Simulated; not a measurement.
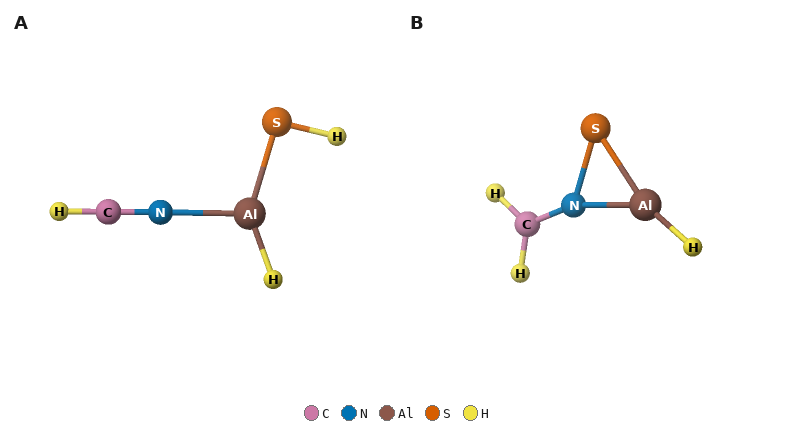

2 stationary structures of one formula. The species has charge +1 and is a spin singlet. Geometries: PBE0-D4/def2-TZVP. Electronic energies: B3LYP-D4/def2-TZVPP, without zero-point energy. No frequency run is at hand to confirm each as a minimum. Each is one conformer, not always the lowest.

> Which is lowest in energy, and by how much?

A is lowest (Cs); B lies 103.3 kJ/mol above it (Cs).

Timing: of two timed runs behind this (B3LYP-D4/def2-TZVPP), the shorter took 2.2 s of wall time and the longer 2.6 s, on 2 threads of Arm Neoverse V2. Shared hosts; development build.
